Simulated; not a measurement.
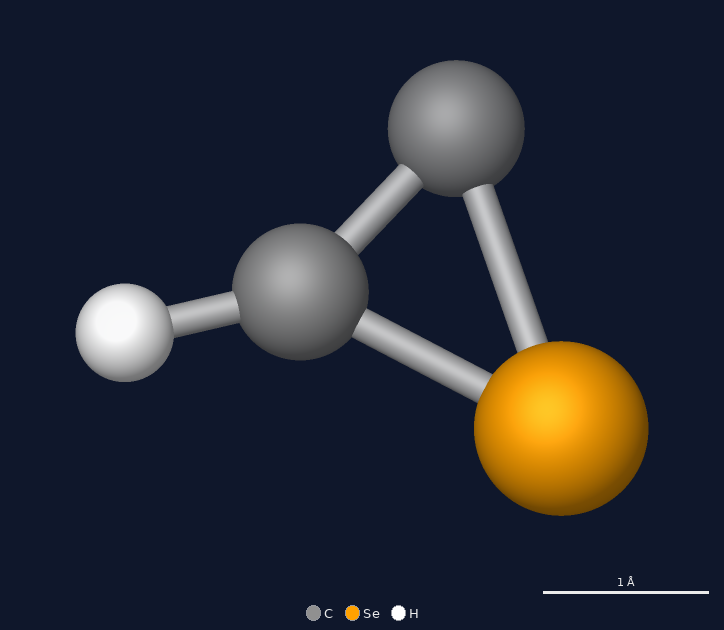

Source: calculation with the program.

The picture shows a molecular structure as a ball-and-stick model. Every bond is drawn as one stick, whatever its order.

Charge +1, singlet.

Describe the molecule.

It has 4 atoms: 2 carbon, 1 hydrogen and 1 selenium (C2HSe(+)). The point group is Cs. All atoms lie on one plane.

The run behind this (4 atoms in its input) took 7 s of wall time on 2 threads of Arm Neoverse V2. The host was shared with other jobs. The program was a development build.
